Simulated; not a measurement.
# Vibrational modes of SiC

SiC in the hexagonal space group P6₃/mmc; a = 2.852 Å and c = 4.732 Å. The arrows show how the atoms move in one of the vibrations at the zone centre; half a period later all arrows turn round. Modes computed with PBEsol by linear response (a plane-wave cutoff of 420 eV and 15 × 15 × 8 k-points), at the computed lattice constants.

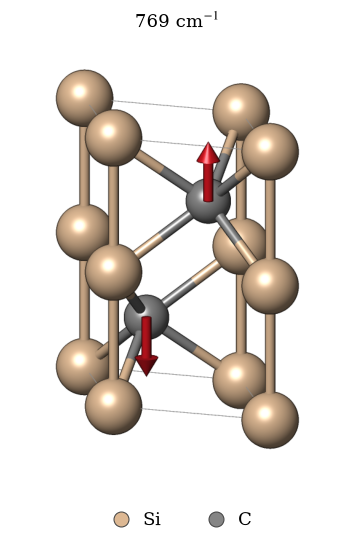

The mode at 769 cm⁻¹: only C atoms move.

The structure was drawn up for calculations; no measured crystal of this kind stands behind it.

Run time: 16 s on 4 threads of Intel Xeon Platinum 8488C (Sapphire Rapids), shared host (DFPT phonons, PBEsol, SiC, 4 atoms, k-mesh 15×15×8, cutoff 420 eV).
